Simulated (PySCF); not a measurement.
Spin–spin coupling calculation, with input and output: C$_{6}$H$_{10}$Cl$_{2}$

C$_{6}$H$_{10}$Cl$_{2}$, SMILES ClC(Cl)C1CCCC1, computed with PBE0/def2-SVPD indirect spin-spin coupling, non-relativistic, gas phase (PySCF 2.14.0).

The geometry comes from this level: GFN2-xTB.

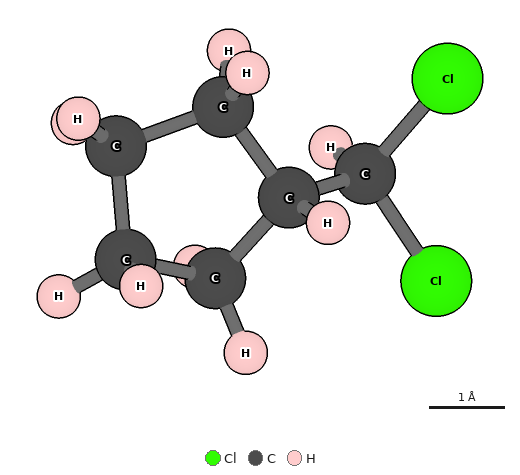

Figure 1. The input geometry (ball-and-stick view, seen at a tilt). Bond lengths as drawn: C–C 1.52 to 1.54 Å, C–Cl 1.78 Å and C–H 1.09 Å.

Input file:
```
{"job": {"kind": "j", "xc": "PBE0", "basis": "def2-SVPD"}, "charge": 0, "multiplicity": 1}
Cl     2.422343     1.628263     1.584670
C      1.911108     0.782110     0.103285
Cl     3.272497    -0.197013    -0.491778
C      0.698536    -0.086086     0.372443
C      0.211667    -0.819858    -0.882756
C     -1.247428    -1.116686    -0.558258
C     -1.734287     0.182892     0.083063
C     -0.516843     0.743299     0.838352
H      1.714790     1.547254    -0.651361
H      0.962368    -0.820633     1.138083
H      0.273930    -0.155417    -1.746223
H      0.794218    -1.714472    -1.091300
H     -1.306742    -1.937442     0.157452
H     -1.824043    -1.387222    -1.440726
H     -2.047342     0.879953    -0.694583
H     -2.581901     0.018252     0.745627
H     -0.369499     1.797714     0.605985
H     -0.642132     0.661410     1.916367
```

The first line tells a small driver script what to run in PySCF; the rest is the geometry in Å.

Hardware: 1 CPU thread, shared host.

Command:
```bash
OMP_NUM_THREADS=1 python <driver script> task.json out
```

Output:
```
coarse grid: 15968 points
cycle   1  E = -1153.8712290042  dE =  8.841e-01  |g| = 4.499e-01  |ddm| = 7.061e+00
cycle   2  E = -1153.8275715467  dE =  4.366e-02  |g| = 6.378e-01  |ddm| = 2.196e+00
cycle   3  E = -1153.9257976837  dE = -9.823e-02  |g| = 6.552e-02  |ddm| = 1.336e+00
cycle   4  E = -1153.9266542634  dE = -8.566e-04  |g| = 3.313e-02  |ddm| = 2.539e-01
cycle   5  E = -1153.9269235461  dE = -2.693e-04  |g| = 9.001e-03  |ddm| = 1.029e-01
cycle   6  E = -1153.9269437749  dE = -2.023e-05  |g| = 1.306e-03  |ddm| = 2.763e-02
cycle   7  E = -1153.9269441830  dE = -4.081e-07  |g| = 3.071e-04  |ddm| = 5.051e-03
final grid: 144464 points
cycle   8  E = -1154.0536867024  dE = -5.709e-05  |g| = 8.372e-03  |ddm| = 2.103e-01
cycle   9  E = -1154.0536743492  dE =  1.235e-05  |g| = 1.090e-02  |ddm| = 4.025e-02
cycle  10  E = -1154.0537051786  dE = -3.083e-05  |g| = 1.055e-03  |ddm| = 2.361e-02
cycle  11  E = -1154.0537054423  dE = -2.637e-07  |g| = 3.430e-04  |ddm| = 3.139e-03
cycle  12  E = -1154.0537054693  dE = -2.708e-08  |g| = 9.567e-05  |ddm| = 9.486e-04
cycle  13  E = -1154.0537054715  dE = -2.196e-09  |g| = 2.290e-05  |ddm| = 3.292e-04
cycle  14  E = -1154.0537054717  dE = -1.301e-10  |g| = 3.813e-06  |ddm| = 8.402e-05
```

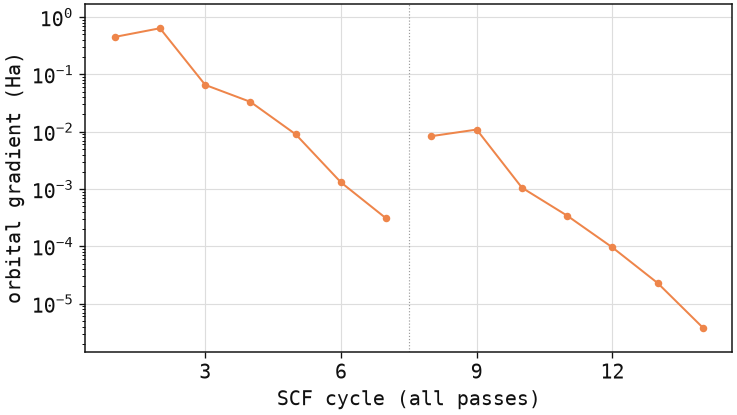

Figure 2. Convergence of the self-consistent field: orbital gradient against the SCF cycle. The dotted line marks the change from a coarse to the final integration grid. The first 7 cycles use a coarse grid, the final grid takes over at cycle 8, and the field converges after 14 cycles in all.

```
converged SCF energy = -1154.0537054717

Indirect spin-spin couplings (Hz)
  i      j    bonds     total        FC       PSO       DSO        SD
  1 C    3 C    1     90.827    91.828    -1.363     0.362         -
  1 C    4 C    2      0.275     0.294    -0.109     0.090         -
  1 C    5 C    3      9.459     9.435     0.051    -0.027         -
  1 C    6 C    3      6.209     6.181     0.040    -0.013         -
  1 C    7 C    2      1.476     1.472    -0.086     0.090         -
  1 C    8 H    1    215.537   214.579    -0.460     1.418         -
  1 C    9 H    2    -12.280   -12.357    -0.202     0.279         -
  1 C   10 H    3      7.631     7.388    -0.162     0.404         -
  1 C   11 H    3      0.236     0.130     0.023     0.084         -
  1 C   12 H    4     -0.377    -0.413     0.204    -0.168         -
  1 C   13 H    4      0.868     0.855     0.222    -0.208         -
  1 C   14 H    4     -0.243    -0.304     0.081    -0.020         -
  1 C   16 H    3      9.949     9.645    -0.180     0.483         -
  1 C   17 H    3      2.168     2.098     0.096    -0.026         -
  3 C    4 C    1     72.995    73.189    -0.498     0.303         -
  3 C    5 C    2      3.349     3.425    -0.154     0.078         -
  3 C    6 C    2      1.827     1.907    -0.143     0.063         -
  3 C    7 C    1     74.765    74.694    -0.231     0.302         -
  3 C    8 H    2     -2.853    -2.866    -0.165     0.178         -
  3 C    9 H    1    173.395   171.677     0.313     1.405         -
  3 C   10 H    2     -7.700    -7.771    -0.070     0.140         -
  3 C   11 H    2     -5.388    -5.439    -0.035     0.087         -
  3 C   12 H    3      1.062     1.004    -0.092     0.150         -
  3 C   13 H    3     10.796    10.869     0.278    -0.351         -
  3 C   14 H    3      0.287     0.338     0.080    -0.131         -
  3 C   15 H    3      4.920     4.984     0.190    -0.255         -
  3 C   16 H    2     -6.974    -7.127     0.018     0.135         -
  3 C   17 H    2     -6.713    -6.775    -0.054     0.116         -
  4 C    5 C    1     71.139    71.210    -0.315     0.243         -
  4 C    6 C    2     -0.263    -0.113    -0.202     0.051         -
  4 C    7 C    2      2.002     2.089    -0.143     0.056         -
  4 C    8 H    3      2.573     2.474    -0.100     0.199         -
  4 C    9 H    2     -6.796    -6.827    -0.072     0.104         -
  4 C   10 H    1    159.748   157.970     0.660     1.118         -
  4 C   11 H    1    172.117   170.506     0.558     1.052         -
  4 C   12 H    2     -7.328    -7.307     0.011    -0.032         -
  4 C   13 H    2     -4.887    -4.875     0.082    -0.094         -
  4 C   14 H    3      0.397     0.431    -0.020    -0.014         -
  4 C   15 H    3      8.877     8.998     0.284    -0.405         -
  4 C   16 H    3      0.281     0.327     0.086    -0.132         -
  4 C   17 H    3      3.916     4.002     0.235    -0.321         -
  5 C    6 C    1     70.861    70.778    -0.146     0.229         -
  5 C    7 C    2     -0.779    -0.651    -0.170     0.042         -
  5 C    8 H    4     -0.204    -0.206     0.121    -0.119         -
  5 C    9 H    3      0.435     0.423    -0.046     0.059         -
  5 C   10 H    2     -7.550    -7.545     0.024    -0.029         -
  5 C   11 H    2     -4.982    -4.971     0.082    -0.093         -
  5 C   12 H    1    162.242   160.542     0.733     0.967         -
  5 C   13 H    1    165.987   164.358     0.717     0.912         -
  5 C   14 H    2     -7.329    -7.306     0.051    -0.074         -
  5 C   15 H    2     -6.113    -6.102     0.112    -0.123         -
  5 C   16 H    3      4.330     4.431     0.219    -0.320         -
  5 C   17 H    3      0.951     1.030     0.121    -0.200         -
  6 C    7 C    1     74.499    74.219     0.039     0.241         -
  6 C    9 H    3      0.099     0.133     0.100    -0.134         -
  6 C   10 H    3      0.966     0.976    -0.072     0.062         -
  6 C   11 H    3     11.487    11.605     0.296    -0.414         -
  6 C   12 H    2     -7.295    -7.270     0.055    -0.081         -
  6 C   13 H    2     -5.215    -5.198     0.120    -0.137         -
  6 C   14 H    1    163.319   161.615     0.761     0.942         -
  6 C   15 H    1    166.686   165.041     0.742     0.903         -
  6 C   16 H    2     -7.034    -7.075     0.073    -0.032         -
  6 C   17 H    2     -5.993    -6.008     0.085    -0.070         -
  7 C    8 H    3      2.628     2.538    -0.117     0.206         -
  7 C    9 H    2     -6.715    -6.764    -0.045     0.094         -
  7 C   10 H    3      0.791     0.792    -0.022     0.020         -
  7 C   11 H    3      8.553     8.653     0.275    -0.375         -
  7 C   12 H    3      0.490     0.517     0.009    -0.036         -
  7 C   13 H    3      9.096     9.217     0.277    -0.397         -
  7 C   14 H    2     -7.165    -7.173     0.045    -0.037         -
  7 C   15 H    2     -4.879    -4.906     0.108    -0.081         -
  7 C   16 H    1    162.266   160.522     0.660     1.084         -
  7 C   17 H    1    171.109   169.450     0.633     1.026         -
  8 H    9 H    3      7.254     7.865     1.656    -2.266         -
  8 H   10 H    4      0.729    -0.183    -1.423     2.335         -
  8 H   11 H    4     -0.223    -0.150     0.594    -0.667         -
  8 H   14 H    5      0.264    -0.007    -0.264     0.535         -
  8 H   16 H    4      0.731    -0.202    -1.401     2.335         -
  8 H   17 H    4     -0.350    -0.168     0.854    -1.037         -
  9 H   10 H    3      8.224     8.794     1.669    -2.239         -
  9 H   11 H    3      5.123     4.691    -0.323     0.756         -
  9 H   12 H    4      0.358    -0.095    -0.862     1.314         -
  9 H   13 H    4     -0.688    -0.326     1.170    -1.532         -
  9 H   14 H    4     -0.798    -0.373     1.334    -1.759         -
  9 H   15 H    4     -0.347    -0.208     0.595    -0.734         -
  9 H   16 H    3      5.546     5.991     1.441    -1.886         -
  9 H   17 H    3      8.191     7.637    -0.621     1.175         -
 10 H   11 H    2    -13.049   -12.944     1.534    -1.639         -
 10 H   12 H    3      9.226     9.954     1.809    -2.538         -
 10 H   13 H    3      4.486     4.367    -0.005     0.124         -
 10 H   14 H    4      0.189    -0.130    -0.711     1.029         -
 10 H   15 H    4     -0.677    -0.230     1.266    -1.714         -
 10 H   17 H    4     -0.782    -0.346     1.343    -1.779         -
 11 H   12 H    3      4.191     4.049     0.003     0.139         -
 11 H   13 H    3      0.566     0.729     0.599    -0.762         -
 11 H   14 H    4     -0.773    -0.355     1.228    -1.647         -
 11 H   15 H    4      0.490     0.903     1.318    -1.731         -
 11 H   16 H    4     -0.910    -0.491     1.314    -1.733         -
 12 H   13 H    2    -13.093   -12.744     1.787    -2.136         -
 12 H   14 H    3      8.575     9.340     1.808    -2.573         -
 12 H   15 H    3      5.947     5.827    -0.068     0.187         -
 12 H   16 H    4     -0.899    -0.442     1.337    -1.794         -
 12 H   17 H    4     -0.189    -0.211     0.048    -0.026         -
 13 H   14 H    3      5.456     5.329    -0.069     0.197         -
 13 H   15 H    3      0.228     0.542     0.811    -1.124         -
 13 H   17 H    4     -1.014    -0.556     1.330    -1.789         -
 14 H   15 H    2    -14.061   -13.715     1.770    -2.116         -
 14 H   16 H    3      9.128     8.756    -0.485     0.857         -
 14 H   17 H    3      5.337     5.932     1.504    -2.099         -
 15 H   16 H    3      1.420     1.822     1.084    -1.486         -
 15 H   17 H    3      7.319     7.052    -0.287     0.554         -
 16 H   17 H    2    -15.041   -14.958     1.503    -1.586         -
```

Results in brief:

```tsv
quantity	value
outcome	converged
total energy	−1154.053705 hartree
HOMO	−8.51 eV
LUMO	0.05 eV
dipole moment	2.60 D
wall time	50 s
peak memory	1.1 GiB
```

Notes:

Settings chosen away from the usual ones: PBE0/def2-SVPD.

Hardware used: one thread of AMD EPYC 9R14. The machine was shared with other jobs.
